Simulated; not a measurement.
# Structure: 1T-HfSSe bilayer

1T-HfSSe bilayer; a = 3.668 Å in the plane. The picture shows the structure after relaxing cell and atoms with PBE with D3(BJ) dispersion.

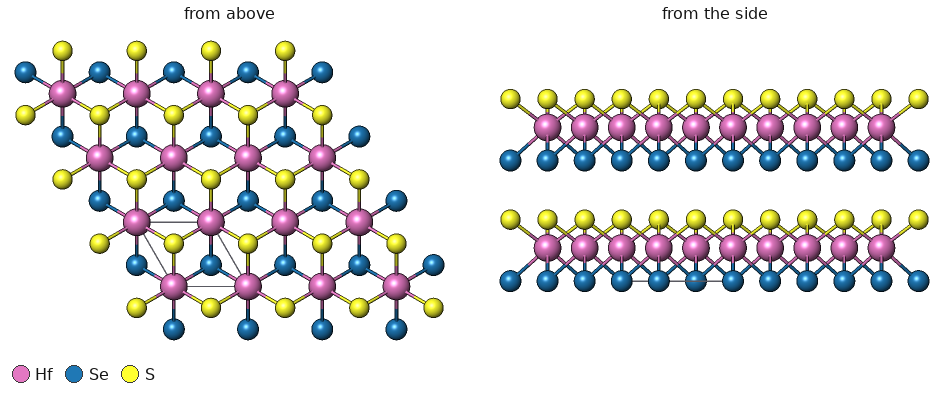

Two layers lie on one another. The gap between them, from the highest nuclei of one to the lowest of the next, measures 2.92 Å, and no bonds cross it. The closest atoms on its two sides are 3.61 Å apart. Each Hf has three S and three Se neighbours, 2.54–2.68 Å away, at the corners of an octahedron. Seen from above, the upper and lower neighbours of Hf show at different places, turned by about 60°, which tells the octahedron from a prism.

Measured cost: 2.8 min on 4 threads of Arm Neoverse V1, shared host (cell relaxation, PBE-D3(BJ), HfSeS, 6 atoms, k-mesh 12×12×1, cutoff 420 eV).
